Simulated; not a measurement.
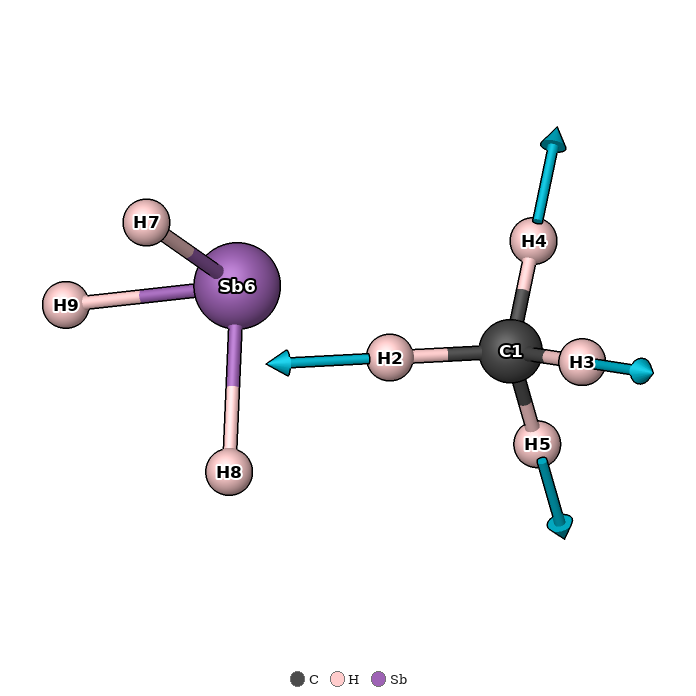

The arrows show one normal mode. Harmonic vibrations computed with RKS PBE0-D4/def2-TZVP, core potentials on Sb at a stationary point of the same level.

> What kind of motion is it?

Mostly in-phase stretching of 4 C–H bonds.

> At what wavenumber does it lie?

3045 cm⁻¹; it is mode 18 of 21 counted from the lowest.

Time and hardware: the PBE0-D4/def2-TZVP vibrational analysis behind this (9 atoms in its input) took 44 s (wall time) on 4 threads of Arm Neoverse V1. The host was shared with other jobs. The program was a development build.
